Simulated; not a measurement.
## C$_{2}$H$_{5}$Si (charge +1): geometry relaxation

System: C$_{2}$H$_{5}$Si, charge +1, SMILES C=[SiH][CH2+].
Method: RHF/def2-TZVP.

Figures and captions count atoms from 1; the log counts them from 0 in places.

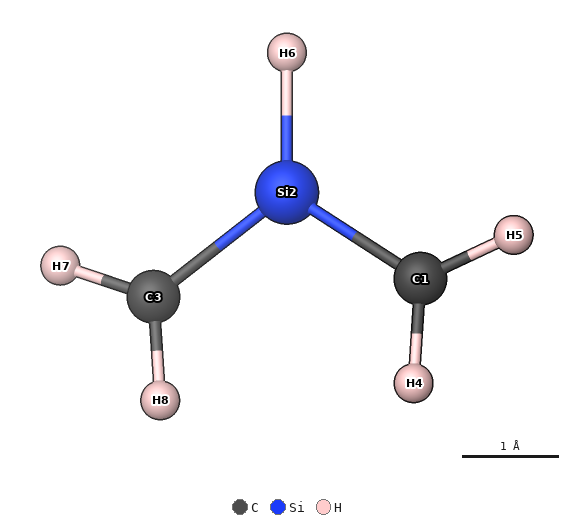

Fig. 1: The starting structure (ball-and-stick view, seen at a tilt; atoms are numbered from 1 in the order of the input).

## Results in brief

- outcome: converged
- total energy: −9992.8844 eV
- mean-field energy: −9992.8844 eV
- largest force (length of the vector) at the end: 0.002 eV/Å
- hardware: 1 thread of AMD EPYC 7571, 32 GiB of memory available, shared host
- wall time: 40 s
- peak memory: 0.21 GiB

## Input file
```yaml
crystal:
  periodic: [false, false, false]
  atoms:
    - { symbol: C, position_ang: [-1.041558, 0.799795, -0.728218] }
    - { symbol: Si, position_ang: [0.386202, 0.553434, 0.324136] }
    - { symbol: C, position_ang: [0.772599, -1.186102, 0.501425] }
    - { symbol: H, position_ang: [-1.563415, -0.066975, -1.176232] }
    - { symbol: H, position_ang: [-1.471171, 1.787016, -0.983733] }
    - { symbol: H, position_ang: [1.149887, 1.649815, 0.967817] }
    - { symbol: H, position_ang: [1.608695, -1.586115, 1.105892] }
    - { symbol: H, position_ang: [0.158761, -1.950867, -0.011087] }
total_charge: 1
basis:
  gaussian: { orbitals: def2-TZVP }
hamiltonian:
  xc: hf
output:
  forces: true
relax:
  f_tol: 0.003
  max_steps: 120
```

Command:
```bash
dft run input.yaml --threads 1 --pin off --max-ram 2560MiB --backend cpu --events-out ev --progress --plain --runs-dir out
```

## The program's output
```
The last accepted step is kept in [file] (removed where the run ends without a failure and the disk answers)
Engine: dft, x86_64-unknown-linux-gnu
Functional definition: HF
  exchange = exact_x
  correlation = 0
994 factors; their error is unknown
mean field evaluation 1: about -9989.3937 eV, gradient 3.1e1 eV
mean field evaluation 2: about -9992.0784 eV, gradient 1.3e1 eV
mean field evaluation 4: about -9992.6088 eV, gradient 7.5e-1 eV
mean field evaluation 8: about -9992.7741 eV, gradient 4.0e-1 eV
mean field -9992.77424489 eV, -367.2276801542 hartree, gradient 8.7e-6 eV, S^2 0.000000; 0 other end points of the search recorded, 0 dependent functions left out
the calculation of the forces begins
reference -9992.77424489 eV, -367.2276801542 hartree; 15, 15 occupied and 114, 114 virtual orbitals, 994 factors
relax step   1: F+E_penalty+E_count = -9992.77424489 eV  Δ(F+E_penalty+E_count) = +0.000e0 eV  max|allowed force component| = 9.253e-1 eV/Å  Δτ_max = 0.0000 Å  (35 SCF iters, accepted)
these checks for a lower state are left out or cut short: starts, cluster_reference, orbital_swaps, neighbouring_geometries, increment
994 factors; their error is unknown
mean field evaluation 16: about -9992.7138 eV, gradient 2.8e-2 eV
mean field -9992.87535464 eV, -367.2313958688 hartree, gradient 2.1e-5 eV, S^2 0.000000; 0 other end points of the search recorded, 0 dependent functions left out
the calculation of the forces begins
reference -9992.87535464 eV, -367.2313958688 hartree; 15, 15 occupied and 114, 114 virtual orbitals, 994 factors
relax step   2: F+E_penalty+E_count = -9992.87535464 eV  Δ(F+E_penalty+E_count) = -1.011e-1 eV  max|allowed force component| = 2.312e-1 eV/Å  Δτ_max = 0.0756 Å  (32 SCF iters, accepted)
these checks for a lower state are left out or cut short: starts, cluster_reference, orbital_swaps, neighbouring_geometries, increment
994 factors; their error is unknown
mean field -9992.88030564 eV, -367.2315778147 hartree, gradient 1.8e-5 eV, S^2 0.000000; 0 other end points of the search recorded, 0 dependent functions left out
the calculation of the forces begins
reference -9992.88030564 eV, -367.2315778147 hartree; 15, 15 occupied and 114, 114 virtual orbitals, 994 factors
relax step   3: F+E_penalty+E_count = -9992.88030564 eV  Δ(F+E_penalty+E_count) = -4.951e-3 eV  max|allowed force component| = 2.028e-1 eV/Å  Δτ_max = 0.0326 Å  (33 SCF iters, accepted)
these checks for a lower state are left out or cut short: starts, cluster_reference, orbital_swaps, neighbouring_geometries, increment
994 factors; their error is unknown
mean field evaluation 32: about -9992.8808 eV, gradient 1.7e-5 eV
mean field -9992.88076978 eV, -367.2315948717 hartree, gradient 1.7e-5 eV, S^2 0.000000; 0 other end points of the search recorded, 0 dependent functions left out
the calculation of the forces begins
reference -9992.88076978 eV, -367.2315948717 hartree; 15, 15 occupied and 114, 114 virtual orbitals, 994 factors
relax step   4: F+E_penalty+E_count = -9992.88076978 eV  Δ(F+E_penalty+E_count) = -4.641e-4 eV  max|allowed force component| = 1.825e-1 eV/Å  Δτ_max = 0.0068 Å  (34 SCF iters, accepted)
these checks for a lower state are left out or cut short: starts, cluster_reference, orbital_swaps, neighbouring_geometries, increment
994 factors; their error is unknown
mean field -9992.87703577 eV, -367.2314576492 hartree, gradient 2.0e-5 eV, S^2 0.000000; 0 other end points of the search recorded, 0 dependent functions left out
the calculation of the forces begins
reference -9992.87703577 eV, -367.2314576492 hartree; 15, 15 occupied and 114, 114 virtual orbitals, 994 factors
relax step   5: F+E_penalty+E_count = -9992.87703577 eV  Δ(F+E_penalty+E_count) = +3.734e-3 eV  max|allowed force component| = 2.535e-1 eV/Å  Δτ_max = 0.0319 Å  (33 SCF iters, rejected (line search))
these checks for a lower state are left out or cut short: starts, cluster_reference, orbital_swaps, neighbouring_geometries, increment
994 factors; their error is unknown
mean field -9992.88429163 eV, -367.2317242973 hartree, gradient 1.9e-5 eV, S^2 0.000000; 0 other end points of the search recorded, 0 dependent functions left out
the calculation of the forces begins
reference -9992.88429163 eV, -367.2317242973 hartree; 15, 15 occupied and 114, 114 virtual orbitals, 994 factors
relax step   6: F+E_penalty+E_count = -9992.88429163 eV  Δ(F+E_penalty+E_count) = -3.522e-3 eV  max|allowed force component| = 2.950e-2 eV/Å  Δτ_max = 0.0159 Å  (32 SCF iters, accepted)
these checks for a lower state are left out or cut short: starts, cluster_reference, orbital_swaps, neighbouring_geometries, increment
994 factors; their error is unknown
mean field -9992.88435588 eV, -367.2317266584 hartree, gradient 1.8e-5 eV, S^2 0.000000; 0 other end points of the search recorded, 0 dependent functions left out
the calculation of the forces begins
reference -9992.88435588 eV, -367.2317266584 hartree; 15, 15 occupied and 114, 114 virtual orbitals, 994 factors
relax step   7: F+E_penalty+E_count = -9992.88435588 eV  Δ(F+E_penalty+E_count) = -6.425e-5 eV  max|allowed force component| = 6.275e-3 eV/Å  Δτ_max = 0.0047 Å  (32 SCF iters, accepted)
these checks for a lower state are left out or cut short: starts, cluster_reference, orbital_swaps, neighbouring_geometries, increment
994 factors; their error is unknown
mean field -9992.88435671 eV, -367.2317266889 hartree, gradient 1.7e-5 eV, S^2 0.000000; 0 other end points of the search recorded, 0 dependent functions left out
the calculation of the forces begins
reference -9992.88435671 eV, -367.2317266889 hartree; 15, 15 occupied and 114, 114 virtual orbitals, 994 factors
relax step   8: F+E_penalty+E_count = -9992.88435671 eV  Δ(F+E_penalty+E_count) = -8.283e-7 eV  max|allowed force component| = 2.015e-3 eV/Å  Δτ_max = 0.0001 Å  (34 SCF iters, accepted)
994 factors; their error is unknown
mean field evaluation 64: about -9992.1706 eV, gradient 1.4e1 eV
```

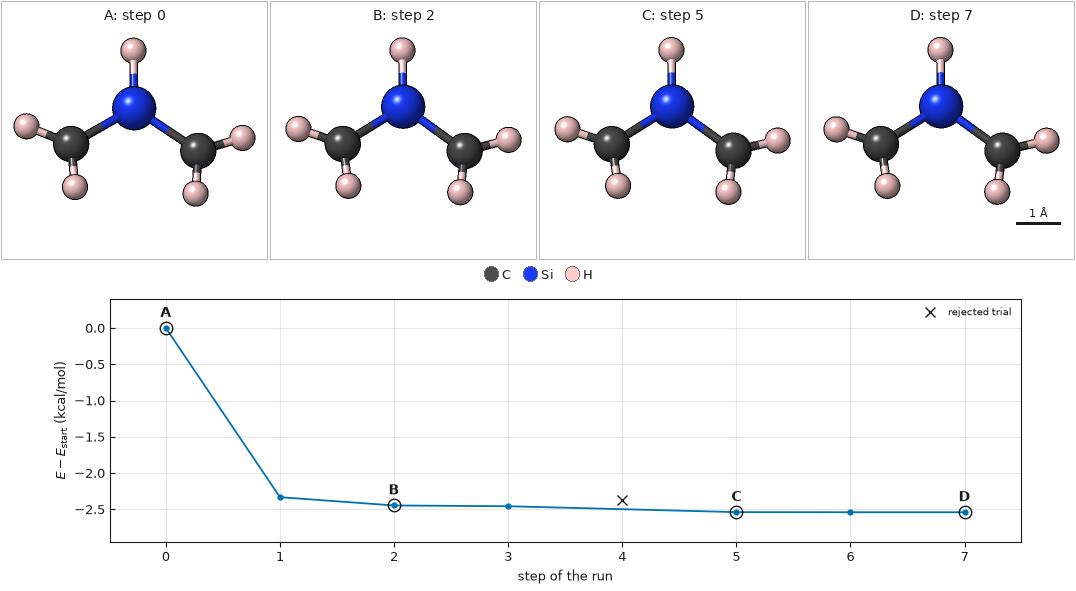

Fig. 2: Frames of the relaxation (ball-and-stick view, seen at a tilt) above the curves, on which the letters mark them (the first geometry is step 0 here and step 1 in the log).

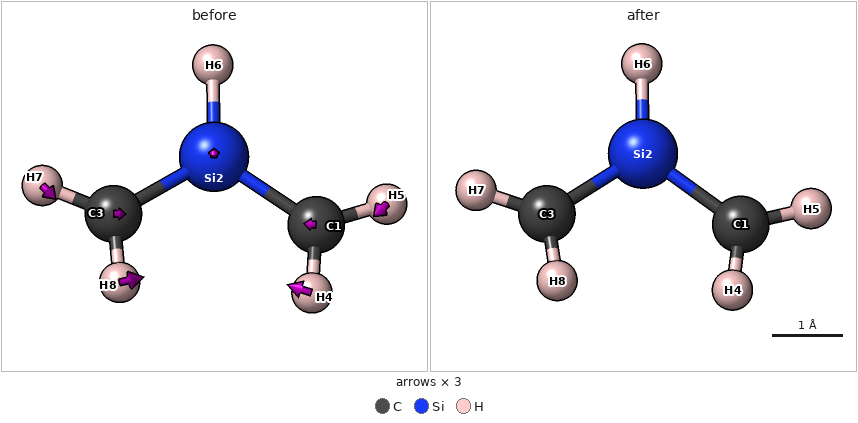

Fig. 3: Before (left) and after (right) the relaxation, at one scale (ball-and-stick view, seen at a tilt). The pink arrows give the displacements, magnified 3 times. The energy falls by 2.54 kcal/mol in 7 geometry steps. Largest force component: 0.93 eV/Å at the start, 0.002 eV/Å at the end. The line search rejected the trial step at point 4 (counted from 0) and went back. The largest moves after the best rigid fit, 0.13 Å, are those of H4 and H8. By element the largest moves are H 0.13 Å, C 0.06 Å, Si 0.05 Å. Among the contacts that change: Si2–H6 1.483 → 1.451 Å, C1–H4 1.106 → 1.077 Å, C1–Si2 1.791 → 1.766 Å. Among the angles that change: C1–Si2–C3 111.3° → 106.4°, C1–Si2–H6 124.3° → 126.8°. (Atoms are counted from 1 in the order of the input.)

```
mean field -9992.88435671 eV, -367.2317266889 hartree, gradient 1.7e-5 eV, S^2 0.000000; 1 other end points of the search recorded, 0 dependent functions left out
the calculation of the forces begins
reference -9992.88435671 eV, -367.2317266889 hartree; 15, 15 occupied and 114, 114 virtual orbitals, 994 factors
Total energy: -9992.88435671 eV, -367.2317266889 hartree
Atom 0 at    -1.000425     0.758270    -0.700312 Å, force     0.001286     0.000236     0.001160 eV/Å
Atom 1 at     0.412007     0.591137     0.346879 Å, force    -0.000736    -0.001151    -0.000396 eV/Å
Atom 2 at     0.733948    -1.140715     0.475693 Å, force     0.000530     0.002015    -0.000296 eV/Å
Atom 3 at    -1.467115    -0.122269    -1.107810 Å, force    -0.000490    -0.000631    -0.000335 eV/Å
Atom 4 at    -1.467555     1.685060    -0.989255 Å, force    -0.000149     0.000365    -0.000330 eV/Å
Atom 5 at     1.159076     1.663511     0.976895 Å, force     0.000043     0.000247     0.000111 eV/Å
Atom 6 at     1.529086    -1.595816     1.042508 Å, force     0.000155    -0.000417     0.000312 eV/Å
Atom 7 at     0.100979    -1.839177    -0.044597 Å, force    -0.000639    -0.000663    -0.000226 eV/Å
Dipole moment:    -0.087605    -0.125787    -0.073863 e Å
```

## Trajectory as extended XYZ (Å, eV, eV/Å), 8 frames, from step=1 to step=8
```
8
Properties=species:S:1:pos:R:3:forces:R:3 step=1 energy=-9992.77425
C    -1.0416    0.7998   -0.7282   -0.2634  -0.2383  -0.2142
Si    0.3862    0.5534    0.3241    0.0854   0.1218   0.0721
C     0.7726   -1.1861    0.5014   -0.1556  -0.3594  -0.1371
H    -1.5634   -0.0670   -1.1762    0.4673   0.8320   0.4044
H    -1.4712    1.7870   -0.9837    0.3896  -0.9253   0.2306
H     1.1499    1.6498    0.9678   -0.3360  -0.4816  -0.2818
H     1.6087   -1.5861    1.1059   -0.7804   0.3597  -0.5682
H     0.1588   -1.9509   -0.0111    0.5930   0.6911   0.4942
8
Properties=species:S:1:pos:R:3:forces:R:3 step=2 energy=-9992.87536
C    -1.0142    0.7674   -0.7112    0.0113   0.0038   0.0289
Si    0.4038    0.5793    0.3398   -0.1042  -0.1489  -0.0859
C     0.7425   -1.1574    0.4824    0.0113   0.0278  -0.0127
H    -1.5060   -0.0985   -1.1385    0.1346   0.1955   0.1150
H    -1.4593    1.7190   -0.9785    0.0728  -0.2312   0.0265
H     1.1535    1.6560    0.9726   -0.0638  -0.0922  -0.0545
H     1.5562   -1.5797    1.0608   -0.1990   0.0513  -0.1320
H     0.1234   -1.8861   -0.0273    0.1370   0.1940   0.1147
8
Properties=species:S:1:pos:R:3:forces:R:3 step=3 energy=-9992.88031
C    -1.0118    0.7592   -0.6949    0.1365   0.0708  -0.1252
Si    0.4071    0.5840    0.3425   -0.0205  -0.0335  -0.0232
C     0.7434   -1.1457    0.4666   -0.0770   0.0282   0.2028
H    -1.4895   -0.1096   -1.1126   -0.0162  -0.0348   0.0202
H    -1.4517    1.6975   -0.9899   -0.0767  -0.0175   0.0579
H     1.1538    1.6559    0.9722    0.0078   0.0106   0.0057
H     1.5298   -1.5833    1.0595    0.0510  -0.0212  -0.0893
H     0.1189   -1.8581   -0.0434   -0.0048  -0.0025  -0.0488
8
Properties=species:S:1:pos:R:3:forces:R:3 step=4 energy=-9992.88077
C    -1.0110    0.7587   -0.6942    0.1471   0.0547  -0.1188
Si    0.4083    0.5856    0.3434   -0.0288  -0.0430  -0.0270
C     0.7424   -1.1448    0.4670   -0.0836   0.0392   0.1825
H    -1.4850   -0.1136   -1.1096   -0.0218  -0.0183   0.0181
H    -1.4532    1.6953   -0.9911   -0.0788  -0.0205   0.0556
H     1.1548    1.6572    0.9728    0.0135   0.0193   0.0115
H     1.5283   -1.5854    1.0580    0.0461  -0.0249  -0.0872
H     0.1155   -1.8530   -0.0463    0.0063  -0.0065  -0.0346
8
Properties=species:S:1:pos:R:3:forces:R:3 step=5 energy=-9992.87704 accepted=F
C    -0.9861    0.7557   -0.7138   -0.1808   0.0794   0.2535
Si    0.4120    0.5900    0.3452    0.0402   0.0423   0.0042
C     0.7247   -1.1382    0.4816    0.1825   0.0367  -0.0931
H    -1.4708   -0.1215   -1.0948   -0.0110  -0.1441  -0.1433
H    -1.4665    1.6792   -0.9812    0.0251   0.0939  -0.1300
H     1.1558    1.6592    0.9748    0.0522   0.0693   0.0352
H     1.5233   -1.5908    1.0399    0.0351  -0.0596   0.1262
H     0.1076   -1.8336   -0.0518   -0.1434  -0.1178  -0.0526
8
Properties=species:S:1:pos:R:3:forces:R:3 step=6 energy=-9992.88429
C    -1.0023    0.7592   -0.7003    0.0295   0.0030  -0.0006
Si    0.4111    0.5897    0.3460   -0.0061  -0.0089  -0.0053
C     0.7357   -1.1420    0.4754   -0.0120   0.0224   0.0162
H    -1.4708   -0.1195   -1.1087   -0.0056  -0.0114  -0.0025
H    -1.4661    1.6875   -0.9896   -0.0070   0.0012   0.0067
H     1.1581    1.6620    0.9760    0.0011   0.0022   0.0010
H     1.5300   -1.5947    1.0452    0.0069  -0.0012  -0.0073
H     0.1044   -1.8423   -0.0440   -0.0069  -0.0072  -0.0082
8
Properties=species:S:1:pos:R:3:forces:R:3 step=7 energy=-9992.88436
C    -1.0005    0.7584   -0.7004    0.0043  -0.0006   0.0043
Si    0.4120    0.5911    0.3468   -0.0020  -0.0031  -0.0017
C     0.7341   -1.1408    0.4757   -0.0010   0.0063  -0.0001
H    -1.4671   -0.1223   -1.1077   -0.0014  -0.0014  -0.0016
H    -1.4677    1.6851   -0.9893   -0.0002   0.0007  -0.0006
H     1.1591    1.6634    0.9769    0.0005   0.0010   0.0003
H     1.5291   -1.5959    1.0426    0.0006  -0.0007   0.0002
H     0.1010   -1.8391   -0.0446   -0.0009  -0.0022  -0.0008
8
Properties=species:S:1:pos:R:3:forces:R:3 step=8 energy=-9992.88436
C    -1.0004    0.7583   -0.7003    0.0013   0.0002   0.0012
Si    0.4120    0.5911    0.3469   -0.0007  -0.0012  -0.0004
C     0.7339   -1.1407    0.4757    0.0005   0.0020  -0.0003
H    -1.4671   -0.1223   -1.1078   -0.0005  -0.0006  -0.0003
H    -1.4676    1.6851   -0.9893   -0.0001   0.0004  -0.0003
H     1.1591    1.6635    0.9769    0.0000   0.0002   0.0001
H     1.5291   -1.5958    1.0425    0.0002  -0.0004   0.0003
H     0.1010   -1.8392   -0.0446   -0.0006  -0.0007  -0.0002
```
